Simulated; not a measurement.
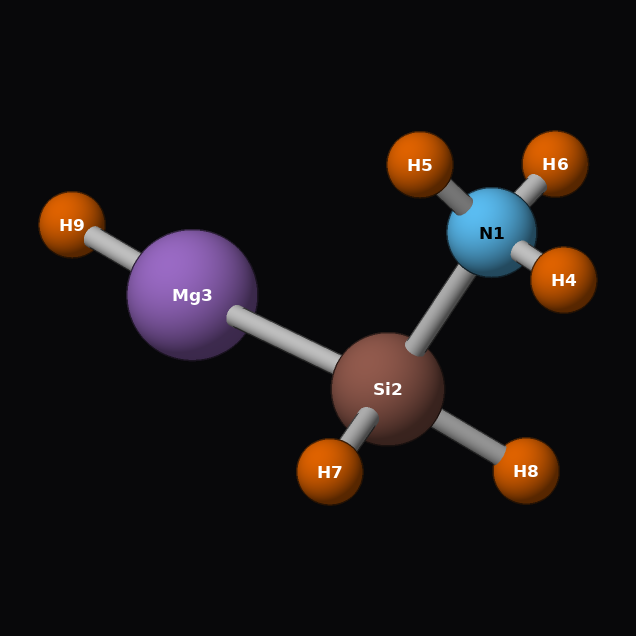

The questions are on Mulliken charges. Charge +1, singlet. Computed geometry: PBE0-D4/def2-TZVP optimisation. No frequency run is at hand to confirm it as a minimum. Method: RKS PBE0-D4/def2-TZVP.

List the Mulliken charges.

| atom | value (e) |
| --- | --- |
| N1 | −0.47 |
| Si2 | −0.08 |
| Mg3 | 0.52 |
| H4 | 0.33 |
| H5 | 0.32 |
| H6 | 0.32 |
| H7 | 0.06 |
| H8 | 0.06 |
| H9 | −0.06 |

Mulliken values depend strongly on the basis set and can even reverse the polarity of a bond.

The PBE0-D4/def2-TZVP relaxation behind this (9 atoms in its input) took 18 s (wall time) on 2 threads of Arm Neoverse V2. The host was shared with other jobs. The program was a development build.
